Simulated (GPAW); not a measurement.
# Full monolayers on Ta(100): dipole and work function

One adsorbate to each surface atom of Ta(100). How do the overlayers move the work function, and does the slab's dipole account for it?

**Method.** GPAW 26.7.0, plane waves with PAW setups, PBE; 5 layers of Ta at the tabulated lattice constant, the lower ones held, adsorbate and upper ones relaxed in a 1×1 cell of 10.956 Å², a dipole layer in the vacuum. The dipole counts positive along the outward normal of the covered face; e/ε0 = 180.95 V Å.

What came out, but for one run:

```tsv
adsorbate	height (Å)	dipole (e Å)	bare face (eV)	covered face (eV)
O	1.73	−0.2775	3.99	8.57
S	1.72	−0.1110	3.98	5.81
Si	1.96	−0.0477	3.96	4.75
H	0.51	0.0174	3.95	3.66
Li	1.99	0.0549	3.97	3.06
N	0.36	0.0252	3.96	?
```

**Question.** What is the work function of the face covered with N?

Worked answer. A layer of dipoles p on area A makes a potential step of −e p/(ε0 A), so the covered face lies below the bare one by 180.95 × 0.0252 / 10.956 = 0.42 eV, which gives 3.96 − 0.42 = 3.54 eV; the run gives 3.54 eV. Over the whole set the covered face runs from 8.57 eV (O) to 3.06 eV (Li), while the bare lower face stays between 3.95 and 3.99 eV. Among the 6 single atoms electronegativity alone doesn't order the step (r = 0.67). The agreement is built in: with a dipole layer the step equals the dipole term up to numerical noise, so it checks the arithmetic, not the physics. H and N move the work function against the sign that electronegativity suggests: at a full monolayer the height of the layer and the charge pushed back into the metal count as much as the charge that the atom draws.

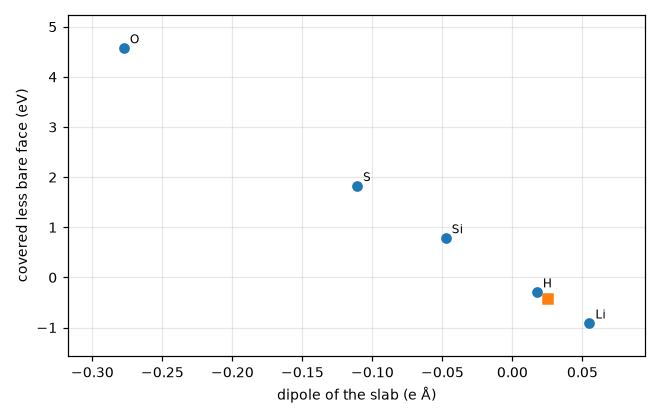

Step between the faces against the dipole; the square is the withheld run.

Caveats: One starting site was tried for each adsorbate, and a full monolayer is often more than a real surface holds. 5 layers are thin, so the bare face feels the overlayer. No run was spin-polarised, so magnetic states weren't tested.

Measured cost of this study's runs, whether or not they are used above (GPAW, PBE, 6 atoms, k-mesh 10×10), all on 1 thread of Arm Neoverse V1, shared host:

| run | formula | cutoff | wall time |
| --- | --- | --- | --- |
| relaxation | LiTa5 | 400 eV | 61 min |
| whole script | LiTa5 | 400 eV | 14 min |
| relaxation | Ta5S | 400 eV | 74 min |
| whole script | Ta5S | 400 eV | 4.8 min |
| relaxation | Ta5Si | 400 eV | 73 min |
| whole script | Ta5Si | 400 eV | 6.5 min |
| relaxation | Ta5O | 500 eV | 61 min |
| whole script | Ta5O | 500 eV | 6.8 min |
| relaxation | Ta5H | 500 eV | 38 min |
| whole script | Ta5H | 500 eV | 4.7 min |
| relaxation | Ta5N | 500 eV | 44 min |
| whole script | Ta5N | 500 eV | 4.7 min |

[Logs are printed without paths, hosts, clocks, repeated set-up lines and the standing remarks that a program may print on its own settings, such as how far it seeks lower states.]
